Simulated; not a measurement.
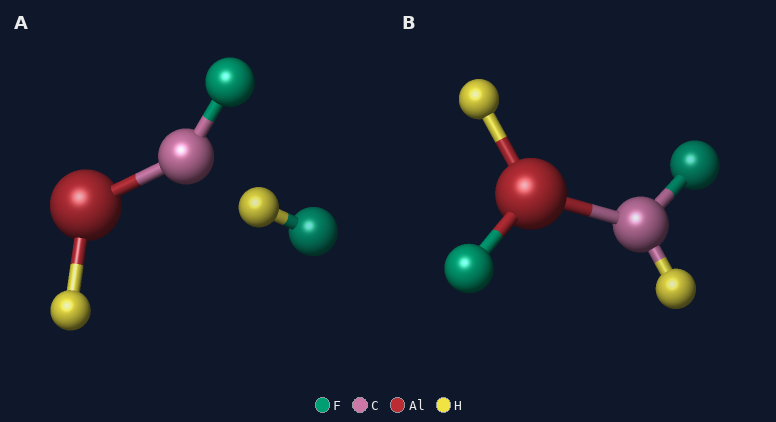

2 stationary structures of one formula. Charge −1, singlet. Geometries: PBE0-D4/def2-TZVPD. Electronic energies: RHF-CCSD(T) (frozen core)/def2-TZVPPD, without zero-point energy. No frequency run is at hand to confirm each as a minimum. Each is one conformer, not always the lowest.

Which is lowest in energy, and by how much?

Answer. B is lowest (Cs); A lies 3.555 eV above it (C1).

Give E(B) − E(A) in eV at these levels too: ωB97M-V/def2-TZVPPD; PBE-D4/def2-TZVPPD; r2SCAN-D4/def2-TZVPPD; B3LYP-D4/def2-TZVPPD; RHF-CCSD(T) (frozen core)/def2-TZVPPD; PBE0-D4/def2-TZVPD; PBE0-D4/def2-TZVPPD.

| level | E(B) − E(A) (eV) |
| --- | --- |
| ωB97M-V/def2-TZVPPD | −3.921 |
| PBE-D4/def2-TZVPPD | −3.236 |
| r2SCAN-D4/def2-TZVPPD | −3.575 |
| B3LYP-D4/def2-TZVPPD | −3.663 |
| RHF-CCSD(T) (frozen core)/def2-TZVPPD | −3.555 |
| PBE0-D4/def2-TZVPD | −3.656 |
| PBE0-D4/def2-TZVPPD | −3.636 |

Cost: 14 timed runs behind this (inputs of 6 atoms) took 2.4 to 88 s of wall time each (median 4.7 s), on 2 threads of Arm Neoverse V1. The hosts were shared, and the program was a development build.
